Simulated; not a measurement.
# A field across six layers of honeycomb SiC

Six layers of honeycomb SiC in a weak electric field along the normal (PBE-D3(BJ) in the unnamed code), with the atoms held in place. The curve is the change of the local field over that of the applied one, averaged over planes and then over 2.8 Å along z; ticks mark the 6 atomic layers.

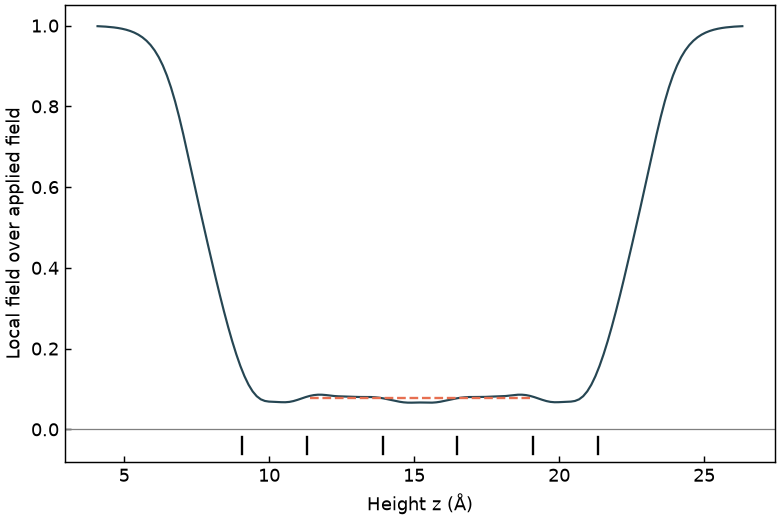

At the edges of the plot the field comes close to the applied one. In the middle it averages 0.08 of the applied field (dashed), whose inverse, about 13, is a rough figure for the permittivity of the interior across the layers, from the electrons alone since the atoms are held. The sheet is a model: the run doesn't tell whether it can be made.

Values given without a source come from calculations.

Wall times in the study that this comes from, which may hold more runs than are used here (unnamed code, PBE-D3(BJ), SiC, 12 atoms, k-mesh 18×18×1, cutoff 420 eV), all on 2 threads of AMD EPYC 7R13 (Zen 3), shared host:

| run | runs | wall time |
| --- | --- | --- |
| SCF, bands and DOS | 1 | 33 s |
| SCF and bands | 4 | 35 to 44 s each |
